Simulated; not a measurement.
# Bands of honeycomb InP monolayer along high-symmetry lines

Honeycomb InP monolayer; a = 4.203 Å in the plane. These bands were taken from a PBE calculation by the program (a plane-wave cutoff of 420 eV and 12 × 12 × 1 k-points). Zero is the top of the valence band.

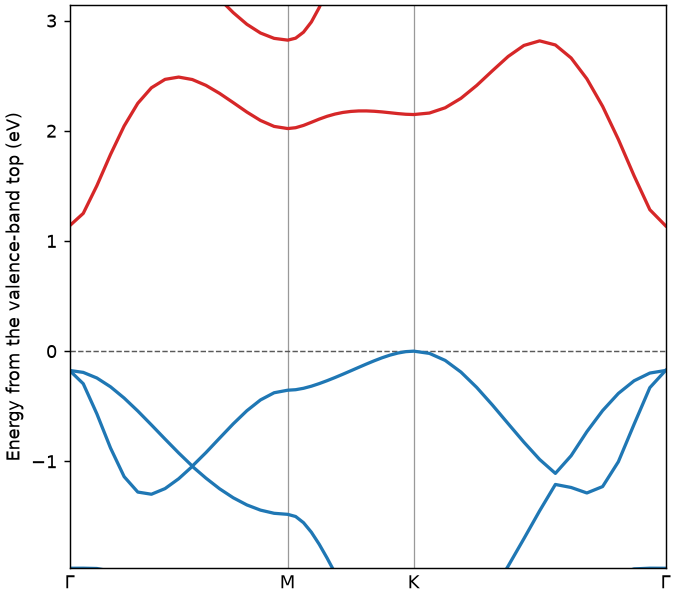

Along this path the valence-band top lies at K and the conduction-band bottom at Γ. The gap between them is 1.14 eV and indirect; the smallest vertical gap is 1.31 eV, at Γ. PBE as a rule gives too small a gap, so the measured one is probably larger. Spin–orbit coupling is left out.

| point | highest filled (eV) | lowest empty (eV) | difference (eV) |
| --- | --- | --- | --- |
| Γ | −0.18 | 1.14 | 1.31 |
| M | −0.35 | 2.02 | 2.37 |
| K | 0.00 | 2.15 | 2.15 |

Measured cost: 9.6 s on 2 threads of Intel Xeon Platinum 8375C at 2.90GHz (Ice Lake), shared host (SCF, bands and DOS, PBE-D3(BJ), InP, 2 atoms, k-mesh 12×12×1, cutoff 420 eV).
